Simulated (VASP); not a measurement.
# Ni: a series in uniaxial stress along [001]

How do stress and energy of Ni follow uniaxial stress along [001]?

Program: VASP 6.6.1. Level of theory: PBEsol, spin-polarised from a ferromagnetic start (one magnetic atom a cell); plane waves and PAW (Ni), in the first sound run; inputs show where later runs differ. Results are calculated unless marked as measured.

### Step 1. Starting point

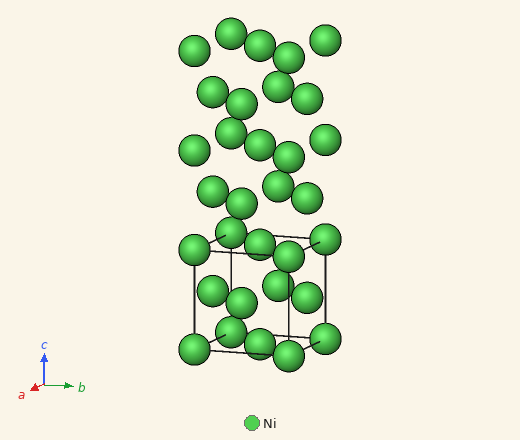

The cell as given, slightly off an axis (nickel green). 1×1×3 cells are drawn. This picture shows the conventional cell, with its axes. Some periodic images of atoms are drawn too.

Structure file:

```xyz
1
Lattice="0.0000 1.7600 1.7600 1.7600 0.0000 1.7600 1.7600 1.7600 0.0000" Properties=species:S:1:pos:R:3 pbc="T T T"
Ni    0.0000    0.0000    0.0000
```

### Step 2. Relax the crystal, PBEsol

The series starts from the cell that this level prefers, so that zero strain is near zero stress.

This step took 2 runs in a row; the last is shown.

Level: PBEsol, spin-polarised from a ferromagnetic start (one magnetic atom a cell); plane waves and PAW (Ni).

Contents of INCAR:

```
SYSTEM = Ni
PREC = Accurate
ENCUT = 450
EDIFF = 1E-07
NELM = 120
ISMEAR = 1
SIGMA = 0.15
LREAL = .FALSE.
ALGO = Normal
GGA = PS
NBANDS = 12
ISPIN = 2
MAGMOM = 1.6
LASPH = .TRUE.
LMAXMIX = 4
LORBIT = 11
LWAVE = .FALSE.
LCHARG = .FALSE.
KPAR = 8
IBRION = 2
NSW = 40
ISIF = 3
EDIFFG = -0.005
POTIM = 0.4
```

Contents of POSCAR:

```
Ni
1.0
    0.0000000000      1.7310045157      1.7310045157
    1.7310045157      0.0000000000      1.7310045157
    1.7310045157      1.7310045157      0.0000000000
Ni
1
Direct
    0.0000000000      0.0000000000      0.0000000000
```

Contents of KPOINTS:

```
Automatic mesh
0
Gamma
29 29 29
0 0 0
```

Potentials, in the order of the species: Ni (PBE family, release 64).

On the command line:

```sh
$ mpirun -np 8 vasp_std
```

Output:

```text
[banner, memory and clock lines left out]
running    8 mpi-ranks, on    1 nodes
[...]
|                                                                             |
|           W    W    AA    RRRRR   N    N  II  N    N   GGGG   !!!           |
|           W    W   A  A   R    R  NN   N  II  NN   N  G    G  !!!           |
|           W    W  A    A  R    R  N N  N  II  N N  N  G       !!!           |
|           W WW W  AAAAAA  RRRRR   N  N N  II  N  N N  G  GGG   !            |
|           WW  WW  A    A  R   R   N   NN  II  N   NN  G    G                |
|           W    W  A    A  R    R  N    N  II  N    N   GGGG   !!!           |
|                                                                             |
|     For optimal performance we recommend to set                             |
|       NCORE = 2 up to number-of-cores-per-socket                            |
|     NCORE specifies how many cores store one orbital (NPAR=cpu/NCORE).      |
|     This setting can greatly improve the performance of VASP for DFT.       |
[...]
DAV:   3    -0.613501192014E+01    0.33033E-04   -0.21699E-04 41460   0.192E-01    0.142E-02
DAV:   4    -0.613500982311E+01    0.20970E-05   -0.14993E-06 37720   0.900E-03    0.822E-03
DAV:   5    -0.613500948760E+01    0.33551E-06   -0.54898E-07 39548   0.463E-03    0.158E-03
DAV:   6    -0.613500942507E+01    0.62532E-07   -0.29457E-08 18024   0.138E-03
   2 F= -.61350094E+01 E0= -.61347827E+01  d E =-.148811E-05  mag=     0.6220
 trial-energy change:   -0.000001  1 .order   -0.000001   -0.000005    0.000004
 step:   0.6827(harm=  0.5675)  dis= 0.00000  next Energy=    -6.135010 (dE=-0.211E-05)
[...]
N       E                     dE             d eps       ncg     rms          rms(c)
DAV:   1    -0.613502147040E+01   -0.11983E-04   -0.14992E-04 41660   0.174E-01    0.286E-02
DAV:   2    -0.613501342934E+01    0.80411E-05   -0.14963E-04 41884   0.151E-01    0.153E-02
DAV:   3    -0.613501014062E+01    0.32887E-05   -0.21917E-05 41388   0.610E-02    0.453E-03
DAV:   4    -0.613500990081E+01    0.23981E-06   -0.14898E-07 29780   0.287E-03    0.262E-03
DAV:   5    -0.613500986604E+01    0.34767E-07   -0.57529E-08 17460   0.149E-03
   3 F= -.61350099E+01 E0= -.61347837E+01  d E =-.192908E-05  mag=     0.6221
[...]
reached required accuracy - stopping structural energy minimisation
```

Elapsed: 48 s, on 8 MPI ranks of AMD EPYC 7R43, shared host; peak memory 1.5 GiB.

The logs omit lines about the potential files and the build; timing stands in the text.

Parts of OUTCAR (step 2):

```text
  Total        0.0016844      0.0016844      0.0016844      0.0000000      0.0000000     -0.0000000
  in kB        0.2602881      0.2602881      0.2602881      0.0000000      0.0000000     -0.0000000
  external PRESSURE =       0.2602881 kB  Pullay stress =       0.0000000 kB

 POSITION                                       TOTAL-FORCE (eV/Angst)
 -----------------------------------------------------------------------------------
      0.00000      0.00000      0.00000        -0.000000      0.000000     -0.000000
 -----------------------------------------------------------------------------------
    total drift:                                0.000000     -0.000000      0.000000

  FREE ENERGIE OF THE ION-ELECTRON SYSTEM (eV)
  ---------------------------------------------------
  free  energy   TOTEN  =        -6.1350098660 eV

  energy  without entropy=       -6.1343314859  energy(sigma->0) =       -6.13478374

 reached required accuracy - stopping structural energy minimisation

 magnetization (x)
# of ion       s       p       d       tot
------------------------------------------
    1       -0.006  -0.024   0.658   0.627

[... 3 further parts left out ...]
[key lines of the parts left out:]
E-fermi :   9.8898
```

Numbers from this step:

```
energy(sigma→0) of the program : -6.1348 eV
stress, compression positive   : xx, yy, zz 0.03, 0.03, 0.03 GPa
volume                         : 10.368 Å³
ionic steps                    : 3
```

### Step 3. Strain across the axis, PBEsol

One member in full: the axis is strained by 1 %, and the two directions across it are strained alike until their mean stress is under 0.012 GPa or five steps are spent.

This step took 3 runs, each at a new trial strain with the atoms of the one before; the last is shown.

Level: PBEsol, spin-polarised from a ferromagnetic start (one magnetic atom a cell); plane waves and PAW (Ni).

INCAR: that of step 2 with these lines changed.

```diff
@@ -18,7 +18,7 @@
 LCHARG = .FALSE.
-KPAR = 8
-IBRION = 2
-NSW = 40
-ISIF = 3
-EDIFFG = -0.005
-POTIM = 0.4
+KPAR = 2
+IBRION = 1
+NSW = 25
+ISIF = 2
+EDIFFG = -0.004
+POTIM = 0.3
```

Contents of POSCAR:

```
Ni
1.0
    0.0000000000      1.7244865570      1.7479997210
    1.7244865570      0.0000000000      1.7479997210
    1.7244865570      1.7244865570      0.0000000000
Ni
1
Direct
    0.0000000000      0.0000000000      0.0000000000
```

KPOINTS is that of step 2.

On the command line:

```sh
$ mpirun -np 2 vasp_std
```

Output:

```text
[banner, memory and clock lines left out]
running    2 mpi-ranks, on    1 nodes
[...]
[... a notice as in an earlier step ...]

 LDA part: xc-table for (Slater+PW92), standard interpolation
 POSCAR, INCAR and KPOINTS ok, starting setup
[...]
entering main loop
       N       E                     dE             d eps       ncg     rms          rms(c)
DAV:   1     0.273858374296E+02    0.27386E+02   -0.41286E+03 90748   0.971E+02
DAV:   2    -0.630230087785E+01   -0.33688E+02   -0.31514E+02 92356   0.162E+02
DAV:   3    -0.725817079770E+01   -0.95587E+00   -0.95039E+00 98928   0.305E+01
DAV:   4    -0.726528946615E+01   -0.71187E-02   -0.71172E-02 99476   0.234E+00
[...]
DAV:  12    -0.613446483898E+01   -0.14226E-05   -0.74458E-06129356   0.170E-02    0.858E-03
DAV:  13    -0.613446435092E+01    0.48807E-06   -0.86191E-08 68472   0.360E-03    0.145E-03
DAV:  14    -0.613446434307E+01    0.78508E-08   -0.16344E-08 48400   0.168E-03
   1 F= -.61344643E+01 E0= -.61342474E+01  d E =-.613446E+01  mag=     0.6229
 BRION: g(F)=  0.225E-61 g(S)=  0.000E+00
 reached required accuracy - stopping structural energy minimisation
```

The job ended after 3.7 min (2 MPI ranks; peak memory 0.67 GiB).

From OUTCAR (step 3):

```text
  Total       -0.0000036     -0.0000036     -0.1162914      0.0000000      0.0000000     -0.0000000
  in kB       -0.0005611     -0.0005611    -17.9212058      0.0000000      0.0000000     -0.0000000
  external PRESSURE =      -5.9741094 kB  Pullay stress =       0.0000000 kB

 POSITION                                       TOTAL-FORCE (eV/Angst)
 -----------------------------------------------------------------------------------
      0.00000      0.00000      0.00000        -0.000000      0.000000      0.000000
 -----------------------------------------------------------------------------------
    total drift:                                0.000000     -0.000000      0.000000

  FREE ENERGIE OF THE ION-ELECTRON SYSTEM (eV)
  ---------------------------------------------------
  free  energy   TOTEN  =        -6.1344643431 eV

  energy  without entropy=       -6.1338135664  energy(sigma->0) =       -6.13424742

 magnetization (x)
# of ion       s       p       d       tot
------------------------------------------
    1       -0.006  -0.024   0.659   0.628

[... 1 part as in an earlier step ...]

[... 3 further parts left out ...]
[key lines of the parts left out:]
E-fermi :   9.8484
```

Numbers from this step:

```
energy(sigma→0) of the program : -6.1342 eV
stress, compression positive   : xx, yy, zz 0.00, 0.00, -1.79 GPa
ionic steps                    : 1
```

### Step 4. The whole series

The other members went through these steps as far as the tables show, with the same cutoff and, step by step, the same mesh; 25 runs are not shown. The session took 3.2 core hours (wall time by ranks) on a shared machine.

| strain along the axis (%) | strain across the axis (%) | stress along the axis, tension positive (GPa) | energy above the unstrained row (meV/atom) |
| --- | --- | --- | --- |
| -2.000 | 0.781 | -3.383 | 2.302 |
| -1.500 | 0.580 | -2.562 | 1.311 |
| -1.000 | 0.384 | -1.725 | 0.600 |
| -0.500 | 0.191 | -0.873 | 0.161 |
| 0 | 0.003 | -0.004 | 0.000 |
| 0.500 | -0.180 | ? | ? |
| 1.000 | -0.359 | 1.792 | 0.527 |
| 1.500 | -0.532 | 2.727 | 1.225 |
| 2.000 | -0.700 | 3.685 | 2.222 |

### Step 5. A fit to the known rows

Fitting a parabola to the 8 known rows (e: strain in %) gives stress = 0.03848 e² + 1.764 e − 0.003624 in GPa; the residuals are 0.0043 GPa r.m.s.

For the withheld row, e = 0.5, the fit gives 0.888 GPa.

### Step 6. The withheld row

The calculation gives 0.883 GPa, so the prediction is 0.005 GPa too high, within twice the residual of the fit.

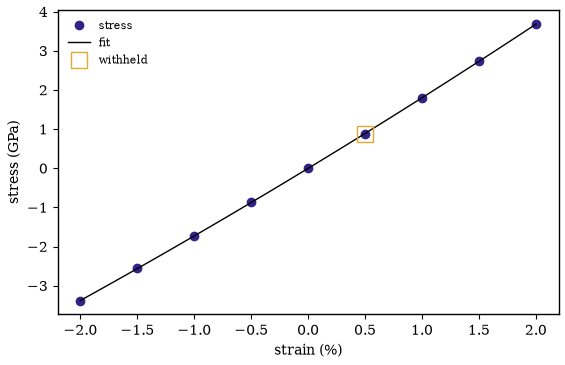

The rows, the fit and the withheld row.

Slopes at zero strain, from cubics through all rows: strain ratio -0.371, stress over strain 176 GPa.

### Step 7. Summary of results

```json
{
 "error of the predicted stress": "0.005 GPa",
 "Poisson ratio": "0.371",
 "Young's modulus along the axis": "176 GPa"
}
```

As a check, the curvature of the energy gives 173 GPa for the same modulus (energy per volume = E/2 × strain²), 1 % from the slope of the stress. These are static values: temperature and zero-point motion are left out. In a metal the slopes also depend on mesh and smearing, which were held through the series.

[Lines on the potential files, build, host, timing and source positions are cut from VASP's logs without a mark.]

[Logs are printed without paths, hosts, clocks, repeated set-up lines and the standing remarks that a program may print on its own settings, such as how far it seeks lower states.]

[Hosts, paths, dates, database ids (printed as entryN), source tags and the programs' standing remarks are cut or masked in the printed files.]

[In band tables of VASP the shares of atoms and orbitals are scaled to a sum of 1 inside the atoms' spheres.]
